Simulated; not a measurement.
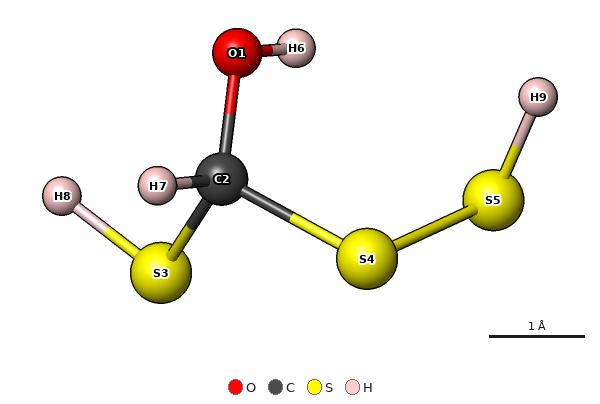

The structure (ball-and-stick view, seen at a tilt; atoms are numbered from 1 in the order of the input).

# Single-point calculation of CH₄OS₃ (charge +1)

System: CH₄OS₃, charge +1, multiplicity 2.
Method: UKS r2SCAN, rpa/pcseg-2.

The geometry comes from this level: PBE0-D4/def2-TZVP.

Input file:
```yaml
crystal:
  periodic: [true, true, true]
  atoms:
    - {symbol: O, position_ang: [0.804133, 0.217217, 0.981455]}
    - {symbol: C, position_ang: [0.632200, -0.425244, -0.218567]}
    - {symbol: S, position_ang: [-0.430305, -1.898907, -0.116068]}
    - {symbol: S, position_ang: [-0.067453, 0.638729, -1.551671]}
    - {symbol: S, position_ang: [-1.630193, 1.496380, -0.571092]}
    - {symbol: H, position_ang: [-0.075834, 0.473952, 1.294905]}
    - {symbol: H, position_ang: [1.619792, -0.697422, -0.594784]}
    - {symbol: H, position_ang: [0.239789, -2.463641, 0.905637]}
    - {symbol: H, position_ang: [-1.003628, 2.612636, -0.147014]}
basis:
  gaussian: {orbitals: pcseg-2}
total_charge: 1
magnetization: {spin_polarized: true, initial_magnetization: 1}
hamiltonian: {xc: {name: r2SCAN}}
correlation: {method: rpa}
```

Hardware: 4 threads of Arm Neoverse V2, 23 GiB of memory available, shared host.

Command:
```bash
dft run in.yaml --threads 4 --pin off --events-out ev --progress --plain --max-ram 10444MiB
```

What the program printed:
```
Error: YAML parse error: error: line 2 column 3: crystal: missing field `lattice` (a structure is typed as `lattice` and `atoms`, a molecule's as `atoms` in Å alone, or read from a run's directory, `checkpoint`)
 --> <input>:2:3
  |
1 | crystal:
2 |   periodic: [true, true, true]
  |   ^ crystal: missing field `lattice` (a structure is typed as `lattice` and `atoms`, a molecule's as `atoms` in Å alone, or read from a run's directory, `checkpoint`)
3 |   atoms:
4 |     - {symbol: O, position_ang: [0.804133, 0.217217, 0.981455]}
  |
```

Outcome:

```json
{"quantity": "outcome", "value": "refused by the program"}
```

What went wrong:

This input holds a deliberate fault: periodic. The program refused the input: “YAML parse error: error: line 2 column 3: crystal: missing field `lattice` (a structure is typed as `lattice` and `atoms`, a molecule's as `atoms` in Å alone, or read from a run's directory, `checkpoint`) --> <input>:2:3 | 1 | crystal: 2 | periodic: [true, true, true] | ^ crystal: missing field `lattice` (a structure …”

Time and hardware: the run behind this (9 atoms in its input) lasted 0.05 s of wall time on 4 threads of Arm Neoverse V2. The machine was shared, and the program was a development build.
